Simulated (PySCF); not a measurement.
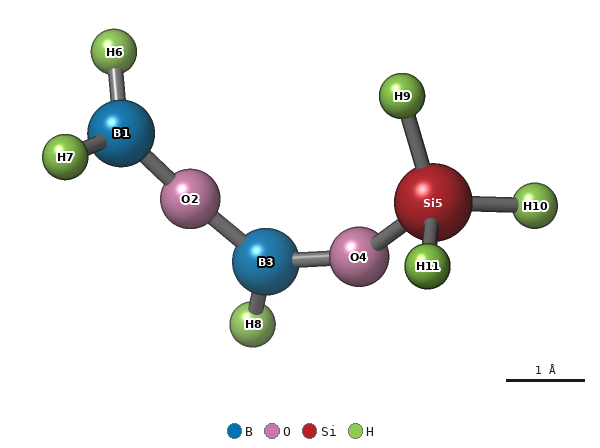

**Figure 1.** The structure as given in the input (ball-and-stick view, seen at a tilt; atoms are numbered from 1 in the order of the input). Bond lengths as drawn: B–H 1.18 Å, B–O 1.30 to 1.34 Å, H–Si 1.46 to 1.47 Å and O–Si 1.62 Å.

Run report: B2SiH6O2, spin–spin coupling calculation

- system: B2SiH6O2
- method: PBE0/6-311G** indirect spin-spin coupling, non-relativistic, gas phase (PySCF 2.14.0)

The geometry comes from this level: GFN2-xTB. It belongs to a series of runs on one base structure; here: PBE0/6-311G**; level_shift 0.2. Figures and captions count atoms from 1; the log counts them from 0 in places.

**What the program printed**
```
final grid: 88992 points
cycle   1  E = -492.9299273244  dE =  6.140e-01  |g| = 8.939e-01  |ddm| = 2.411e+00
cycle   2  E = -492.9338182528  dE = -3.891e-03  |g| = 9.571e-01  |ddm| = 9.186e-01
cycle   3  E = -493.0743097840  dE = -1.405e-01  |g| = 1.508e-01  |ddm| = 3.593e-01
cycle   4  E = -493.0788478285  dE = -4.538e-03  |g| = 1.719e-02  |ddm| = 1.023e-01
cycle   5  E = -493.0789197481  dE = -7.192e-05  |g| = 1.240e-02  |ddm| = 2.615e-02
cycle   6  E = -493.0789448215  dE = -2.507e-05  |g| = 4.054e-03  |ddm| = 7.711e-03
cycle   7  E = -493.0789479405  dE = -3.119e-06  |g| = 8.057e-04  |ddm| = 2.679e-03
cycle   8  E = -493.0789481092  dE = -1.688e-07  |g| = 1.425e-04  |ddm| = 9.222e-04
cycle   9  E = -493.0789481249  dE = -1.562e-08  |g| = 4.353e-05  |ddm| = 3.296e-04
cycle  10  E = -493.0789481270  dE = -2.156e-09  |g| = 1.602e-05  |ddm| = 1.204e-04
cycle  11  E = -493.0789481273  dE = -3.131e-10  |g| = 6.094e-06  |ddm| = 4.367e-05
level shift removed, Fock matrix diagonalised once more
converged SCF energy = -493.0789481273

Indirect spin-spin couplings (Hz)
  i      j    bonds     total        FC       PSO       DSO        SD
  0 B    1 O    1    -28.259   -34.111     6.255    -0.109    -0.293
  0 B    2 B    2      5.971     6.076     0.172    -0.362     0.085
  0 B    3 O    3      0.142     0.022     0.049     0.056     0.016
  0 B    5 H    1    126.365   126.273    -1.092     0.742     0.441
  0 B    6 H    1    125.996   125.907    -1.092     0.742     0.439
  0 B    7 H    3      1.540     1.667     0.518    -0.662     0.017
  0 B    8 H    5      0.269     0.195    -0.041     0.095     0.020
  1 O    2 B    1    -32.715   -36.501     4.343    -0.174    -0.383
  1 O    4 Si   3      0.831     0.854    -0.025    -0.012     0.015
  1 O    5 H    2     -4.548    -5.523     0.836     0.140         -
  1 O    6 H    2     -4.510    -5.487     0.838     0.139         -
  1 O    7 H    2    -16.852   -17.376     0.421     0.103         -
  1 O    9 H    4      0.155     0.061    -0.075     0.169         -
  2 B    3 O    1    -18.222   -22.007     4.119    -0.187    -0.147
  2 B    4 Si   2      0.314     0.554    -0.181     0.120    -0.179
  2 B    5 H    3      0.624     0.674     0.454    -0.529     0.025
  2 B    6 H    3      0.590     0.640     0.449    -0.525     0.026
  2 B    7 H    1    154.211   153.495    -1.054     1.335     0.435
  2 B    8 H    3     -0.097     0.080     0.105    -0.266    -0.015
  2 B    9 H    3      3.073     3.212     0.388    -0.544     0.017
  2 B   10 H    3      0.349     0.477     0.255    -0.398     0.015
  3 O    4 Si   1    -15.266   -10.578    -5.145     0.050     0.407
  3 O    7 H    2    -21.447   -21.826     0.327     0.052         -
  3 O    8 H    2     -2.289    -2.394    -0.096     0.201         -
  3 O    9 H    2    -11.622   -11.726     0.009     0.095         -
  3 O   10 H    2     -6.664    -6.739    -0.060     0.136         -
  4 Si   7 H    3     -5.644    -5.543    -0.352     0.342    -0.091
  4 Si   8 H    1   -180.632  -181.307     0.960    -0.247    -0.038
  4 Si   9 H    1   -200.401  -201.075     0.953    -0.238    -0.039
  4 Si  10 H    1   -191.763  -192.433     0.944    -0.240    -0.034
  5 H    6 H    2     13.872    14.270     1.640    -2.038         -
  5 H    7 H    4     -1.544    -1.303     0.960    -1.202         -
  5 H    8 H    6      0.204     0.047    -0.144     0.301         -
  5 H    9 H    6     -0.333    -0.038     0.420    -0.715         -
  6 H    7 H    4     -1.581    -1.342     0.950    -1.189         -
  6 H    9 H    6     -0.334     0.053     0.581    -0.968         -
  7 H    8 H    4      0.390     0.818     1.003    -1.432         -
  7 H    9 H    4     -0.634    -0.334     0.707    -1.007         -
  7 H   10 H    4     -0.745    -0.407     0.802    -1.141         -
  8 H    9 H    2      9.500    10.786     0.953    -2.239         -
  8 H   10 H    2      9.403    10.627     0.910    -2.134         -
  9 H   10 H    2      7.736     9.108     1.048    -2.420         -
```

This output came from the following input.

**Input**
```
{"job": {"kind": "j", "xc": "PBE0", "basis": "6-311G**", "scf": {"level_shift": 0.2}}, "charge": 0, "multiplicity": 1}
B      2.271469     0.368575     0.184970
O      1.308831    -0.281867    -0.399401
B      0.257686    -0.872512    -0.925293
O     -0.988531    -0.589490    -0.519557
Si    -1.955355     0.272151     0.446261
H      2.768154    -0.076169     1.159540
H      2.652143     1.385861    -0.279096
H      0.401805    -1.680134    -1.774343
H     -1.278455     0.711530     1.670358
H     -3.036401    -0.664947     0.743709
H     -2.395922     1.429672    -0.333112
```

The first line tells a small driver script what to run in PySCF; the rest is the geometry in Å.

Launched with:
```bash
OMP_NUM_THREADS=1 python <driver script> task.json out
```

**Summary**

| quantity | value |
| --- | --- |
| outcome | converged |
| total energy | −493.078948 hartree |
| HOMO | −8.42 eV |
| LUMO | −0.50 eV |
| dipole moment | 0.91 D |
| hardware | 1 CPU thread, shared host |
| wall time | 16 s |
| peak memory | 0.59 GiB |

**Notes**

Settings chosen away from the usual ones: PBE0/6-311G**; level_shift 0.2.

Hardware: one thread of Arm Neoverse V1. The machine was shared with other jobs.
